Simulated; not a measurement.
Geometry relaxation, with input and output: SiNH3O

- system: SiNH3O
- method: r2SCAN/def2-SVP, RKS

Figures and captions count atoms from 1; the log counts them from 0 in places.

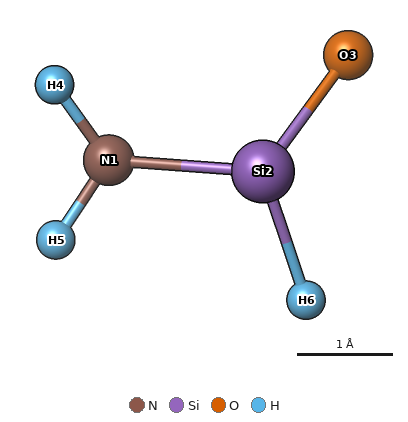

**Figure 1.** The starting structure (ball-and-stick view, seen on its broad side; atoms are numbered from 1 in the order of the input). Bond lengths as drawn: H–N 1.01 Å, H–Si 1.50 Å, N–Si 1.72 Å and O–Si 1.65 Å.

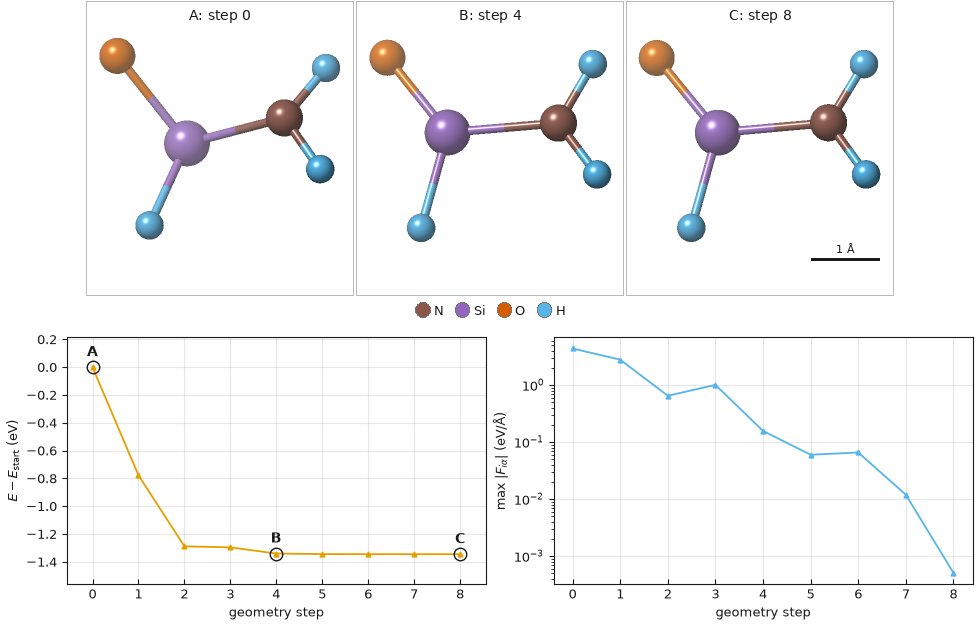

**Figure 2.** Frames of the relaxation (ball-and-stick view, seen at an oblique angle) above the curves, on which the letters mark them (the first geometry is step 0 here and step 1 in the log).

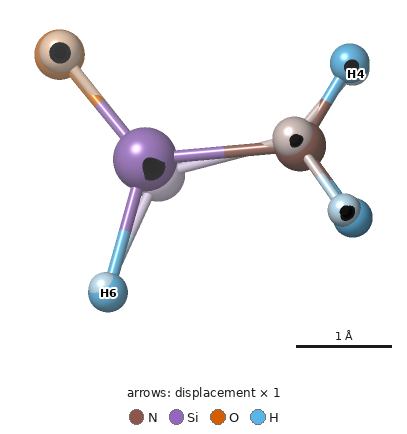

**Figure 3.** Start (faint) and end (solid) with the displacements as black arrows, at true length (ball-and-stick view, seen at an oblique angle). The two geometries are laid on each other by the best rigid fit. The largest move after the best rigid fit is that of Si2, 0.42 Å. Largest moves by element: Si 0.42 Å, O 0.26 Å, H 0.17 Å, N 0.13 Å. Among the contacts that change: Si2–O3 1.649 → 1.535 Å, N1–Si2 1.723 → 1.691 Å, Si2–H6 1.500 → 1.486 Å, N1–H4 1.008 → 1.015 Å. Among the angles that change: N1–Si2–O3 109.4° → 126.6°, O3–Si2–H6 112.7° → 126.8°, Si2–N1–H5 118.7° → 123.6°. Over 8 geometry steps the energy falls by 1.345 eV. Largest force component: 4.4 eV/Å at the start, 0.00051 eV/Å at the end. (Atoms are counted from 1 in the order of the input.)

The input and output of the run follow.

**The input**
```yaml
basis:
  gaussian:
    orbitals: def2-SVP
crystal:
  periodic: [false, false, false]
  atoms:
    - symbol: N
      position_ang: [-0.694900, 0.548300, -0.575200]
    - symbol: Si
      position_ang: [0.293100, 0.159000, 0.781300]
    - symbol: O
      position_ang: [1.622900, -0.672400, 0.270300]
    - symbol: H
      position_ang: [-0.355900, 1.168100, -1.294800]
    - symbol: H
      position_ang: [-1.685800, 0.673200, -0.432900]
    - symbol: H
      position_ang: [-0.599100, -0.661900, 1.664700]
relax: {}
hamiltonian:
  xc: {name: r2SCAN}
```

Launch command:
```bash
dft run job.yaml --threads 1 --pin off --max-ram 3480MiB --events-out events.jsonl --progress --plain --runs-dir runs
```

**Output**
```
The last accepted step is kept in runs//last_step.txt (removed where the run ends without a failure and the disk answers)
Functional definition: r2SCAN
  name "r2SCAN"
  parameter k0 = 0.174
  parameter k1 = 0.065
  parameter a1 = 4.9479
  exchange = r2scan_x(k0 = k0, k1 = k1, a1 = a1)
  correlation = r2scan_c
685 factors; their error is unknown
mean field evaluation 1: about -11440.8318 eV, gradient 8.1e1 eV
mean field evaluation 2: about -11290.8586 eV, gradient 2.1e2 eV
mean field evaluation 4: about -11453.3725 eV, gradient 2.8e1 eV
mean field evaluation 8: about -11455.0913 eV, gradient 1.2e-1 eV
mean field evaluation 16: about -11455.0448 eV, gradient 3.1e-4 eV
mean field -11455.04481956 eV, -420.9651326105 hartree, gradient 8.4e-6 eV, S^2 0.000000; 0 other end points of the search recorded, 0 dependent functions left out
the calculation of the forces begins
reference -11455.04482707 eV, -420.9651328867 hartree; 16, 16 occupied and 45, 45 virtual orbitals, 685 factors
relax step   1: F+E_penalty+E_count = -11455.04481956 eV  Δ(F+E_penalty+E_count) = +0.000e0 eV  max|allowed force component| = 4.364e0 eV/Å  Δτ_max = 0.0000 Å  (28 SCF iters, accepted)
these checks for a lower state are left out or cut short: starts, cluster_reference, orbital_swaps, neighbouring_geometries, increment
685 factors; their error is unknown
mean field -11455.82187012 eV, -420.9936886919 hartree, gradient 2.1e-5 eV, S^2 0.000000; 0 other end points of the search recorded, 0 dependent functions left out
the calculation of the forces begins
reference -11455.82187765 eV, -420.9936889685 hartree; 16, 16 occupied and 45, 45 virtual orbitals, 685 factors
relax step   2: F+E_penalty+E_count = -11455.82187012 eV  Δ(F+E_penalty+E_count) = -7.771e-1 eV  max|allowed force component| = 2.777e0 eV/Å  Δτ_max = 0.1948 Å  (34 SCF iters, accepted)
these checks for a lower state are left out or cut short: starts, cluster_reference, orbital_swaps, neighbouring_geometries, increment
685 factors; their error is unknown
mean field evaluation 32: about -11456.3331 eV, gradient 4.0e-5 eV
mean field -11456.33309855 eV, -421.0124759902 hartree, gradient 1.6e-5 eV, S^2 0.000000; 0 other end points of the search recorded, 0 dependent functions left out
the calculation of the forces begins
reference -11456.33310620 eV, -421.0124762715 hartree; 16, 16 occupied and 45, 45 virtual orbitals, 685 factors
relax step   3: F+E_penalty+E_count = -11456.33309855 eV  Δ(F+E_penalty+E_count) = -5.112e-1 eV  max|allowed force component| = 6.470e-1 eV/Å  Δτ_max = 0.2000 Å  (32 SCF iters, accepted)
these checks for a lower state are left out or cut short: starts, cluster_reference, orbital_swaps, neighbouring_geometries, increment
685 factors; their error is unknown
mean field -11456.34032816 eV, -421.0127416735 hartree, gradient 2.5e-5 eV, S^2 0.000000; 0 other end points of the search recorded, 0 dependent functions left out
the calculation of the forces begins
reference -11456.34033573 eV, -421.0127419515 hartree; 16, 16 occupied and 45, 45 virtual orbitals, 685 factors
relax step   4: F+E_penalty+E_count = -11456.34032816 eV  Δ(F+E_penalty+E_count) = -7.230e-3 eV  max|allowed force component| = 1.004e0 eV/Å  Δτ_max = 0.1079 Å  (28 SCF iters, accepted)
these checks for a lower state are left out or cut short: starts, cluster_reference, orbital_swaps, neighbouring_geometries, increment
685 factors; their error is unknown
mean field -11456.38490271 eV, -421.0143797579 hartree, gradient 1.5e-5 eV, S^2 0.000000; 0 other end points of the search recorded, 0 dependent functions left out
the calculation of the forces begins
reference -11456.38491030 eV, -421.0143800371 hartree; 16, 16 occupied and 45, 45 virtual orbitals, 685 factors
relax step   5: F+E_penalty+E_count = -11456.38490271 eV  Δ(F+E_penalty+E_count) = -4.457e-2 eV  max|allowed force component| = 1.564e-1 eV/Å  Δτ_max = 0.0666 Å  (29 SCF iters, accepted)
these checks for a lower state are left out or cut short: starts, cluster_reference, orbital_swaps, neighbouring_geometries, increment
685 factors; their error is unknown
mean field -11456.38895398 eV, -421.0145286396 hartree, gradient 1.3e-5 eV, S^2 0.000000; 0 other end points of the search recorded, 0 dependent functions left out
the calculation of the forces begins
reference -11456.38896160 eV, -421.0145289193 hartree; 16, 16 occupied and 45, 45 virtual orbitals, 685 factors
relax step   6: F+E_penalty+E_count = -11456.38895398 eV  Δ(F+E_penalty+E_count) = -4.051e-3 eV  max|allowed force component| = 5.975e-2 eV/Å  Δτ_max = 0.0278 Å  (28 SCF iters, accepted)
these checks for a lower state are left out or cut short: starts, cluster_reference, orbital_swaps, neighbouring_geometries, increment
685 factors; their error is unknown
mean field -11456.38932779 eV, -421.0145423767 hartree, gradient 1.3e-5 eV, S^2 0.000000; 0 other end points of the search recorded, 0 dependent functions left out
the calculation of the forces begins
reference -11456.38933541 eV, -421.0145426566 hartree; 16, 16 occupied and 45, 45 virtual orbitals, 685 factors
relax step   7: F+E_penalty+E_count = -11456.38932779 eV  Δ(F+E_penalty+E_count) = -3.738e-4 eV  max|allowed force component| = 6.552e-2 eV/Å  Δτ_max = 0.0116 Å  (28 SCF iters, accepted)
these checks for a lower state are left out or cut short: starts, cluster_reference, orbital_swaps, neighbouring_geometries, increment
685 factors; their error is unknown
mean field evaluation 64: about -11456.4334 eV, gradient 2.0e-1 eV
mean field -11456.38939760 eV, -421.0145449422 hartree, gradient 2.1e-5 eV, S^2 0.000000; 0 other end points of the search recorded, 0 dependent functions left out
the calculation of the forces begins
reference -11456.38940522 eV, -421.0145452220 hartree; 16, 16 occupied and 45, 45 virtual orbitals, 685 factors
relax step   8: F+E_penalty+E_count = -11456.38939760 eV  Δ(F+E_penalty+E_count) = -6.981e-5 eV  max|allowed force component| = 1.189e-2 eV/Å  Δτ_max = 0.0034 Å  (22 SCF iters, accepted)
these checks for a lower state are left out or cut short: starts, cluster_reference, orbital_swaps, neighbouring_geometries, increment
685 factors; their error is unknown
mean field -11456.38940074 eV, -421.0145450576 hartree, gradient 6.9e-6 eV, S^2 0.000000; 0 other end points of the search recorded, 0 dependent functions left out
the calculation of the forces begins
reference -11456.38940836 eV, -421.0145453375 hartree; 16, 16 occupied and 45, 45 virtual orbitals, 685 factors
relax step   9: F+E_penalty+E_count = -11456.38940074 eV  Δ(F+E_penalty+E_count) = -3.142e-6 eV  max|allowed force component| = 5.067e-4 eV/Å  Δτ_max = 0.0006 Å  (21 SCF iters, accepted)
685 factors; their error is unknown
mean field -11456.38940074 eV, -421.0145450576 hartree, gradient 6.9e-6 eV, S^2 0.000000; 1 other end points of the search recorded, 0 dependent functions left out
the calculation of the forces begins
reference -11456.38940836 eV, -421.0145453375 hartree; 16, 16 occupied and 45, 45 virtual orbitals, 685 factors
Total energy: -11456.38940836 eV, -421.0145453375 hartree
Atom 0 at    -0.722593     0.655739    -0.513152 Å, force    -0.000071    -0.000082     0.000268 eV/Å
Atom 1 at     0.254829    -0.204147     0.566040 Å, force    -0.000065    -0.000107     0.000244 eV/Å
Atom 2 at     1.754564    -0.494838     0.411096 Å, force     0.000292    -0.000089    -0.000044 eV/Å
Atom 3 at    -0.371670     1.057959    -1.377029 Å, force     0.000144     0.000275    -0.000507 eV/Å
Atom 4 at    -1.712875     0.821611    -0.364739 Å, force    -0.000249    -0.000028     0.000027 eV/Å
Atom 5 at    -0.621956    -0.622025     1.691184 Å, force    -0.000051     0.000030     0.000010 eV/Å
Dipole moment:    -0.921400     0.334040    -0.178313 e Å
```

**Trajectory as extended XYZ (Å, eV, eV/Å), 9 frames, from step=1 to step=9**
```
6
Properties=species:S:1:pos:R:3:forces:R:3 step=1 energy=-11455.04482
N    -0.6949    0.5483   -0.5752   -0.1369   0.7243   0.8862
Si    0.2931    0.1590    0.7813    2.4134  -4.3640  -2.9158
O     1.6229   -0.6724    0.2703   -1.9201   2.5655   1.8910
H    -0.3559    1.1681   -1.2948    0.1862   0.1043  -0.4727
H    -1.6858    0.6732   -0.4329   -0.5050   0.2401   0.0369
H    -0.5991   -0.6619    1.6647   -0.0375   0.7298   0.5745
6
Properties=species:S:1:pos:R:3:forces:R:3 step=2 energy=-11455.82187
N    -0.7254    0.5775   -0.5914    0.1035   0.1763   1.1913
Si    0.2621   -0.0157    0.7009    2.5545  -2.6132  -2.3834
O     1.7224   -0.6118    0.3059   -2.7772   1.7850   1.3936
H    -0.3499    1.1738   -1.3219    0.0842  -0.1030  -0.1248
H    -1.7164    0.7360   -0.4360   -0.0987   0.1602  -0.0396
H    -0.6126   -0.6455    1.7560    0.1338   0.5946  -0.0370
6
Properties=species:S:1:pos:R:3:forces:R:3 step=3 energy=-11456.33310
N    -0.7689    0.6148   -0.5045    0.6470   0.4289  -0.5973
Si    0.2795   -0.1650    0.5689   -0.5491  -0.5088   0.2811
O     1.7657   -0.5162    0.4055   -0.0131   0.2644  -0.1222
H    -0.3401    1.0479   -1.3268   -0.3158  -0.0751   0.0775
H    -1.7519    0.8534   -0.4015    0.1419  -0.1250   0.1836
H    -0.6039   -0.6207    1.6718    0.0891   0.0156   0.1774
6
Properties=species:S:1:pos:R:3:forces:R:3 step=4 energy=-11456.34033
N    -0.7218    0.6673   -0.5104    0.1386  -0.2737   0.3854
Si    0.2424   -0.2000    0.5795    0.7839   0.3362  -1.0044
O     1.7459   -0.4765    0.3993   -0.1690  -0.0328   0.1490
H    -0.3406    1.0254   -1.3823   -0.3337   0.1115   0.0341
H    -1.7101    0.8086   -0.3127    0.1137   0.1692  -0.3881
H    -0.6356   -0.6105    1.6399   -0.5335  -0.3105   0.8239
6
Properties=species:S:1:pos:R:3:forces:R:3 step=5 energy=-11456.38490
N    -0.7356    0.6428   -0.5160    0.1477  -0.0072  -0.0389
Si    0.2475   -0.2210    0.5570    0.0129   0.1564   0.0498
O     1.7527   -0.4864    0.4045   -0.0348  -0.0393  -0.0381
H    -0.3485    1.0638   -1.3576   -0.1291  -0.0219   0.0227
H    -1.7244    0.8270   -0.3751    0.0515  -0.0064  -0.0246
H    -0.6113   -0.6118    1.7006   -0.0482  -0.0815   0.0291
6
Properties=species:S:1:pos:R:3:forces:R:3 step=6 energy=-11456.38895
N    -0.7260    0.6543   -0.5132    0.0598  -0.0032  -0.0161
Si    0.2500   -0.2040    0.5689    0.0473  -0.0042  -0.0228
O     1.7508   -0.4874    0.4061   -0.0162  -0.0040   0.0111
H    -0.3641    1.0505   -1.3765   -0.0241  -0.0075   0.0332
H    -1.7137    0.8324   -0.3699   -0.0494   0.0031   0.0047
H    -0.6167   -0.6315    1.6981   -0.0174   0.0159  -0.0101
6
Properties=species:S:1:pos:R:3:forces:R:3 step=7 energy=-11456.38933
N    -0.7231    0.6553   -0.5134    0.0644  -0.0153  -0.0011
Si    0.2547   -0.2039    0.5666   -0.0002  -0.0003  -0.0074
O     1.7549   -0.4929    0.4113   -0.0096   0.0003   0.0028
H    -0.3725    1.0554   -1.3784    0.0054   0.0028  -0.0001
H    -1.7111    0.8249   -0.3638   -0.0655   0.0067   0.0109
H    -0.6226   -0.6245    1.6910    0.0055   0.0059  -0.0052
6
Properties=species:S:1:pos:R:3:forces:R:3 step=8 energy=-11456.38940
N    -0.7227    0.6556   -0.5132    0.0003  -0.0062   0.0116
Si    0.2547   -0.2042    0.5661    0.0037   0.0009  -0.0033
O     1.7546   -0.4945    0.4110   -0.0035   0.0003   0.0005
H    -0.3716    1.0575   -1.3768    0.0048   0.0058  -0.0119
H    -1.7128    0.8222   -0.3649   -0.0040  -0.0003   0.0012
H    -0.6219   -0.6223    1.6911   -0.0014  -0.0004   0.0019
6
Properties=species:S:1:pos:R:3:forces:R:3 step=9 energy=-11456.38940
N    -0.7226    0.6557   -0.5132   -0.0001  -0.0001   0.0003
Si    0.2548   -0.2041    0.5660   -0.0001  -0.0001   0.0002
O     1.7546   -0.4948    0.4111    0.0003  -0.0001   0.0000
H    -0.3717    1.0580   -1.3770    0.0001   0.0003  -0.0005
H    -1.7129    0.8216   -0.3647   -0.0002   0.0000   0.0000
H    -0.6220   -0.6220    1.6912   -0.0001   0.0000   0.0000
```

**Key numbers**

- outcome: converged
- total energy: −421.014545 hartree
- basis functions: 61
- largest force: 0.001 eV/Å
- SCF solution under orbital rotations: stable
- dipole moment: 4.78 D
- hardware: 1 thread of Arm Neoverse V2, 24 GiB of memory available, shared host
- wall time: 20 s
- peak memory: 0.13 GiB
